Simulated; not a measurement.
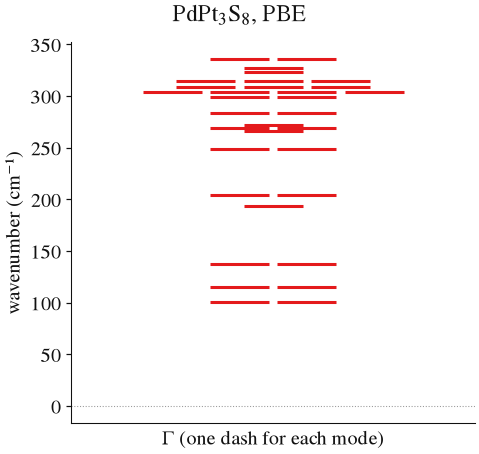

Plotted: zone-centre optical phonon frequencies (the three acoustic modes are left out) for PdPt₃S₈, space group P-3m1 (No. 164) (cell built by us, not taken from a database).

The given structure:
```
CELL_PARAMETERS angstrom
7.14345 0.00000 0.00000
-3.57172 6.18641 0.00000
0.00000 0.00000 6.46052
ATOMIC_POSITIONS crystal
Pd 0.00000 0.00000 0.00000
Pt 0.00000 0.50000 0.00000
Pt 0.50000 0.50000 0.00000
Pt 0.50000 0.00000 0.00000
S 0.33333 0.66667 0.80947
S 0.33425 0.16712 0.80949
S 0.83288 0.66575 0.80949
S 0.83288 0.16712 0.80949
S 0.16712 0.83288 0.19051
S 0.16712 0.33425 0.19051
S 0.66575 0.83288 0.19051
S 0.66667 0.33333 0.19053
```

How it was computed, with an electronic-structure code: harmonic phonon frequencies at the zone centre with atoms at rest in the given cell, without the long-range term of polar modes, the three translations left out, imaginary frequencies are negative; plane waves with PAW datasets, Γ-centred k mesh. Level: PBE, no spin polarisation.

```csv
setting,value
wave cutoff,420 eV
k mesh,6×6×4
occupations,fixed
pressure,0 GPa
phonon method,linear response
```

Question: What do the frequencies say about stability?

Answer: No frequency is imaginary, so the structure is stable to these displacements (zone-boundary modes weren't tested here).

Question: Where does the highest mode lie?

Answer: The highest mode lies at 335.8 cm⁻¹ (without the field of polar modes).

Cost: the PBE phonon run behind this took 10 min on 4 threads of Intel Xeon Platinum 8259CL (Skylake/Cascade Lake), with a peak memory of 5.8 GiB. Launch command: `dft run input.yaml --threads 4 --pin off --max-ram 8192MiB --backend cpu --events-out ev --progress --plain --runs-dir out`. The host was shared with other jobs. The program was a development build.
